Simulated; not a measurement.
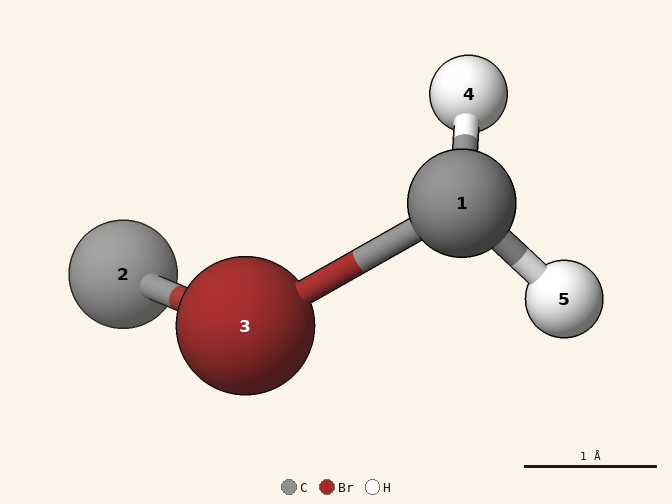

Orthographic view with a scale bar. The species has charge −1 and is a spin singlet. The computed structure is the end point of a PBE0-D4/def2-TZVPD optimisation. No frequency run is at hand to confirm it as a minimum.

Reconstruct the coordinates (Å) as seen: x to the right, y up, z towards the viewer, origin at the mean of the atomic positions.

```xyz
5
C2H2Br
C    0.68   0.27   0.72
C   -1.90  -0.27  -1.32
Br  -0.97  -0.66   0.16
H    0.73   1.11   0.00
H    1.46  -0.46   0.44
```

The PBE0-D4/def2-TZVPD run behind this (5 atoms in its input) took 41 s (wall time) on 2 threads of Arm Neoverse V1. The host was shared with other jobs. The program was a development build.
